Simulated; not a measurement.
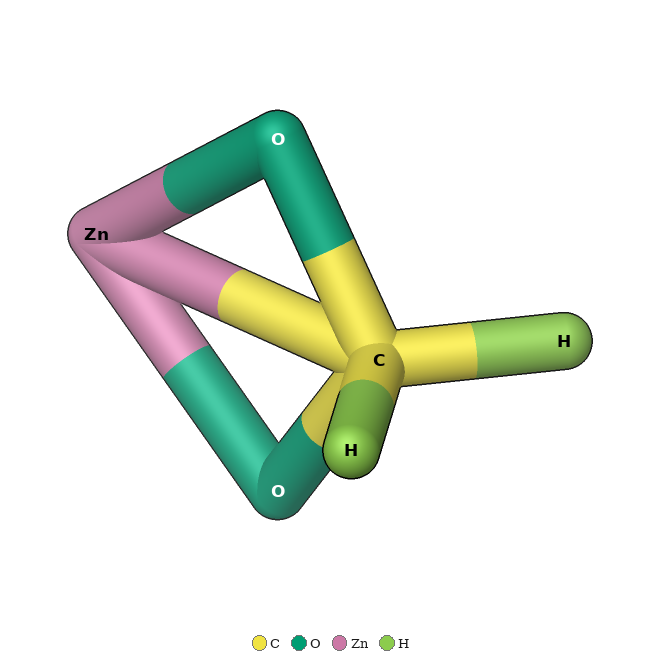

Starting geometry of the run.

The calculation was set up as follows.

```yaml
crystal:
  periodic: [false, false, false]
  atoms:
    - {symbol: C, position_ang: [-0.176857, 0.393659, -0.049999]}
    - {symbol: O, position_ang: [0.125333, -0.200330, 1.202874]}
    - {symbol: Zn, position_ang: [0.738381, -1.643592, 0.208745]}
    - {symbol: O, position_ang: [0.176753, -0.471930, -1.117496]}
    - {symbol: H, position_ang: [0.394849, 1.329356, -0.146853]}
    - {symbol: H, position_ang: [-1.258461, 0.592837, -0.097282]}
basis:
  gaussian: {orbitals: def2-SVP}
hamiltonian: {xc: {name: PBE}, dispersion: d3bjatm}
md: {timestep: 0.5 fs, n_steps: 20, ensemble: nvt_langevin, temperature: 1500, initial_velocities: maxwell_boltzmann, friction: 0.01, seed: 917}
```

Command:

```sh
dft run in.yaml --threads 2 --pin off --events-out ev --progress --plain --max-ram 32768MiB --backend cpu
```

What the program printed (its end):

```
mean field -53557.10505404 eV, -1968.1873084263 hartree, gradient 2.6e-5 eV, S^2 0.000000; 3 other end points of the search recorded, 0 dependent functions left out
the calculation of the forces begins
reference -53557.10509680 eV, -1968.1873099979 hartree; 27, 27 occupied and 56, 56 virtual orbitals, 918 factors
md step    20: t =    10.00 fs  T =   632.7 K  F+E_penalty+E_count = -53557.20029999 eV  E_kin = 0.490684 eV  (69 SCF iters)
Total energy: -53557.20034275 eV, -1968.1908102220 hartree
Atom 0 at    -0.046517     0.458356    -0.048651 Å, force    -1.262577    -3.460300     0.805261 eV/Å
Atom 1 at     0.224604    -0.197725     1.289034 Å, force    -0.019865     0.869112    -1.961334 eV/Å
Atom 2 at     0.695088    -1.677477     0.204840 Å, force    -0.279624     0.408568    -0.313446 eV/Å
Atom 3 at     0.103291    -0.464180    -1.174909 Å, force    -0.283288    -0.714250     1.148217 eV/Å
Atom 4 at     0.609099     1.170887    -0.386901 Å, force     2.565741     2.939142     0.151849 eV/Å
Atom 5 at    -1.063386     0.872320    -0.022702 Å, force    -0.720387    -0.042272     0.169452 eV/Å
Dipole moment:     0.321728    -0.752196     0.062761 e Å
```

The run converged.

Run time: the run behind this (6 atoms in its input) took 22 s of wall time on 2 threads of AMD EPYC 7R13. The host was shared, so the time is rough. The program was a development build.
